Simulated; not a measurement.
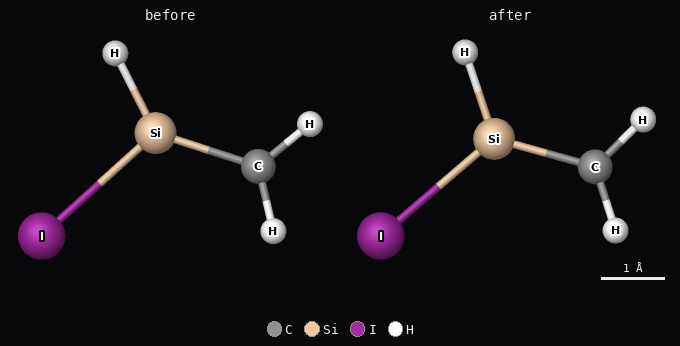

The structure of CH₃ISi before (left) and after (right) a relaxation, at one scale.

A ball-and-stick model, seen face on.

All numbers below come from RKS PBE0-D4/def2-TZVP. Settings: force threshold 0.005 eV/Å; at most 200 steps.

### What changed between the two?

The energy falls by 0.134 eV in 5 accepted moves (6 points after the start). Largest force component: 2 eV/Å at the start, 0.0021 eV/Å at the end. The line search rejected the trial step at point 3 of the run, counted from 0. The largest move after the best rigid fit is that of an H atom, 0.16 Å. Largest moves by element: H 0.16 Å, Si 0.10 Å, C 0.05 Å, I 0.01 Å. Near-neighbour distances that change, for instance: I–Si 2.473 → 2.405 Å, C–Si 1.746 → 1.694 Å, H–Si 1.445 → 1.475 Å, C–H 1.075 → 1.085 Å. Among the angles between lasting bonds that change: C–Si–H 134.9° → 124.3°, I–Si–H 105.3° → 112.0°, C–Si–I 119.7° → 123.8°. The run took 22 s on 2 threads of Intel Xeon Platinum 8259CL @ 2.50GHz, with other jobs on the host.
